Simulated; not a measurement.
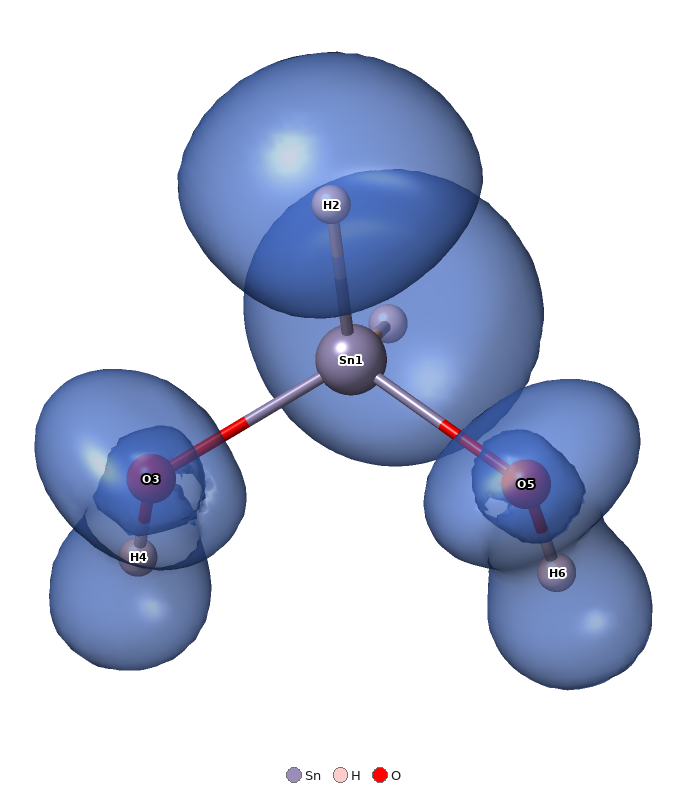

The picture shows: H$_{4}$O$_{2}$Sn. Isosurface of the ELF at 0.75 (blue), seen at an oblique angle. Core shells and regions of very low density are left out.

Core potentials replace the inner electrons of Sn.

The calculation used RKS B3LYP/def2-SVP.

```xyz
7

Sn   -0.0986   -0.1652    0.2284
H     0.0087    0.0692    1.9114
O     1.7900   -0.1420   -0.4187
H     1.8861   -0.4554   -1.3285
O    -1.0570    1.4536   -0.4377
H    -1.2575    1.4209   -1.3832
H    -0.8825   -1.5848   -0.3609
```

### Describe the localisation domains.

The ELF exceeds this value in two regions around hydrogen nuclei and two joined regions spread over several atoms (H, O), in which their bonds and any lone pairs are merged.

Values along some short contacts:
Sn–O (2.00 Å): the ELF peaks at about 0.85 in the valence shell of O, 0.6 Å from its nucleus, and drops to about 0.10 between the two atoms. O–H (0.97 Å): the ELF climbs to about 1 towards the hydrogen, as it does in any bond to H (an ordinary covalent bond to hydrogen).

Run time: the B3LYP/def2-SVP relaxation behind this (7 atoms in its input) needed 12 s on one thread of AMD EPYC 9B45 (Zen 5), with a peak memory of 0.16 GiB. Command: `dft run input.yaml --threads 1 --pin off --max-ram 2048MiB --backend cpu --events-out ev --progress --plain --runs-dir out`. The host was shared, and the program was a development build.
